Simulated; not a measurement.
# Relaxing 89SiO₂–11P₂O₅ (mol %) glass with density-functional theory

An 89SiO₂–11P₂O₅ (mol %) glass at 2.24 g/cm³. 96 atoms were held at 5000 K as a melt, then quenched to 300 K at 50 K/ps, with the pair potential of Pedone and co-workers (2006). After that the atoms were relaxed with PBE in the fixed cell. The density is an input, not a result. The plots compare the cell that the potential left with the relaxed one, as smoothed shares.

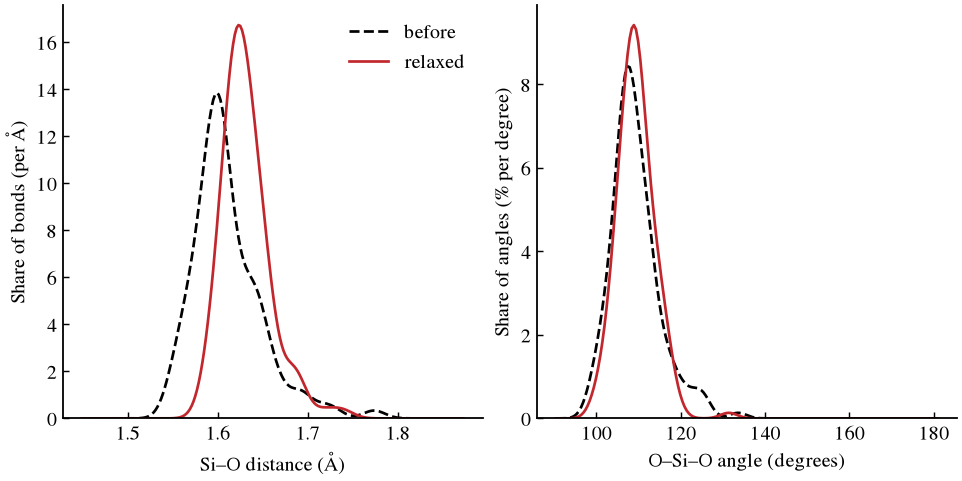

The mean Si–O bond goes from 1.611 to 1.632 Å, and its spread from 0.038 to 0.026 Å. The O–Si–O angles average 109.3° before and 109.4° after, with standard deviations of 5.7° and 4.3°. The relaxation frees 59 meV per atom. No Si atom changes its number of O neighbours.

Unless a measurement is named, the values are calculated.

What the underlying runs cost (PBE, Si25P6O65, 96 atoms, k-mesh 1×1×1, cutoff 420 eV), all on 4 threads of Arm Neoverse V2, shared host:

| run | wall time |
| --- | --- |
| SCF | 12 s |
| relaxation of atoms | 3.7 min |
